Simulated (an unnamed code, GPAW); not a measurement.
# propane-1,3-dithiol between two Pd chains: current against bias, fitted and tested on a withheld row

System: propane-1,3-dithiol between two Pd chains, 16 Pd, 2 S, 6 H and 3 C in the cell. Cell as run: a = 11.994, b = 12.485, c = 43.436 Å, angles 90.0, 90.0, 90.0°, 27 atoms.

Method: unnamed-code plane waves; relaxation of the junction with the lead ends held; PAW set soft_1; GPAW LCAO, PAW setups; Landauer transmission from Green's functions with principal layers (ASE), zero bias (GPAW 26.7.0). Settings shared by all rows: DZP basis, PBE, grid spacing 0.2 Å, smearing width 0.1 eV, energies (-2, 2, 0.025) eV, broadening 0.0001 eV, 1×1×2 SCF mesh, 9 k-points along the leads, period 12.5 Å, temperature 300 K. The run had no spin polarisation, so a magnetic state, which chains and small molecules with open shells often have, wasn't tested. Semilocal functionals put molecular levels too near the Fermi level, so such conductances usually come out too high, and chain electrodes have a sharper density of states than real ones. The currents use the zero-bias T(E) throughout, which holds only while the bias is small against the distance to the nearest feature.

Current through one cell, from the zero-bias transmission. not self-consistent under bias; the bias window is split evenly.

Computed values, one withheld:

| bias (V) | current (μA) |
| --- | --- |
| 0.1 | 0.830 |
| 0.2 | 1.665 |
| 0.5 | 3.925 |
| 1 | 6.505 |
| 1.5 | ? |
| 2 | 10.160 |

**Question.** Fit the rows given and predict the current at bias = 1.5 V.

**Law.** With a transmission fixed at zero bias and a window split evenly, the current is odd in the bias: the first term is the conductance and the next ones follow the change of the transmission across the window. In symbols, I = c1 V + c3 V³ + c5 V⁵, with current in μA.

**Fit.** Least squares on 5 rows gives c1 = 8.3887, c3 = -2.236 and c5 = 0.35221.

| bias (V) | computed | fit | computed − fit |
| --- | --- | --- | --- |
| 0.1 | 0.830 | 0.8366 | -0.0066 |
| 0.2 | 1.665 | 1.6600 | 0.0050 |
| 0.5 | 3.925 | 3.9259 | -0.0009 |
| 1 | 6.505 | 6.5049 | 0.0001 |
| 2 | 10.160 | 10.1601 | -0.0001 |

In this fit the linear term is a conductance of 0.108 G₀ (G₀ = 77.48 μS).

**Prediction.** At bias = 1.5 V the law predicts 7.7111 μA. The computed value is 7.992 μA, 0.2809 above the prediction (3.6 % of it). The row lies between fitted rows, so this is an interpolation. The miss is 75 times the rms residual of the fit, 0.0037.

So the prediction fails: the law follows the fitted rows but not this one.

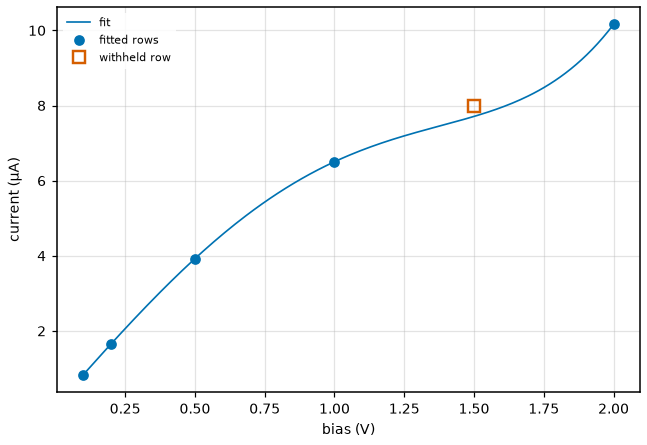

The rows, the fitted law and the withheld row.

Measured cost: 6.4 min on 1 thread of Arm Neoverse V2, shared host (GPAW, transmission, PBE, LCAO, H6Pd16C3S2, 27 atoms, k-mesh 1×1×2, basis dzp, transverse mesh 1×1).

[Hosts, paths, dates, database ids (printed as entryN), source tags and the programs' standing remarks are cut or masked in the printed files.]
